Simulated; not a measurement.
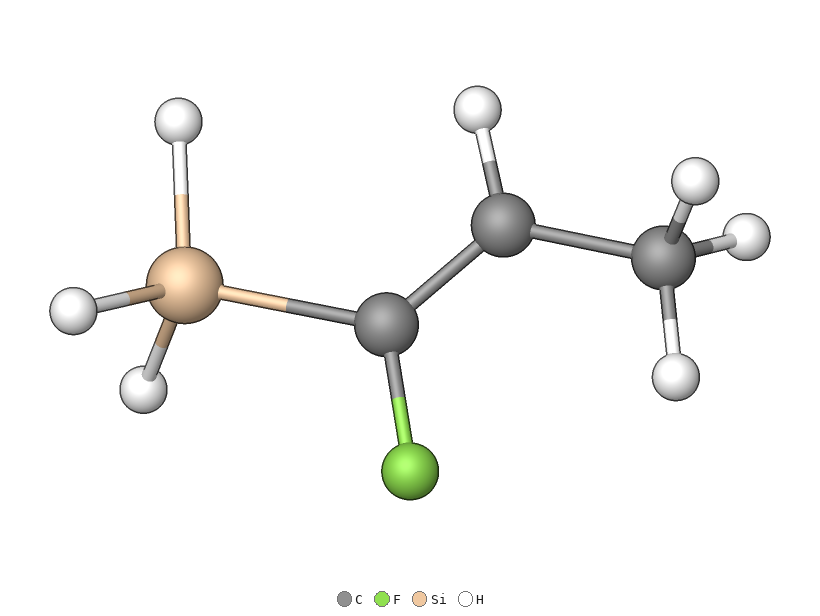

Harmonic vibrations computed with RKS PBE0-D4/def2-TZVP at a stationary point of the same level.

Is this a minimum or a saddle point?

Answer. A minimum: no imaginary frequency, and the lowest mode lies at 127 cm⁻¹.

How many vibrational modes are there, and where do they lie?

Answer. 30 modes: 127, 134, 179, 181, 278, 429, 479, 646, 689, 744, 853, 914, 929, 952, 989, 1055, 1068, 1177, 1314, 1402, 1474, 1478, 1733, 2231, 2233, 2243, 3047, 3101, 3155, 3189 cm⁻¹.

Cost: the PBE0-D4/def2-TZVP vibrational analysis behind this (12 atoms in its input) took 2.8 min (wall time) on 4 threads (processor not recorded). The program was a development build.
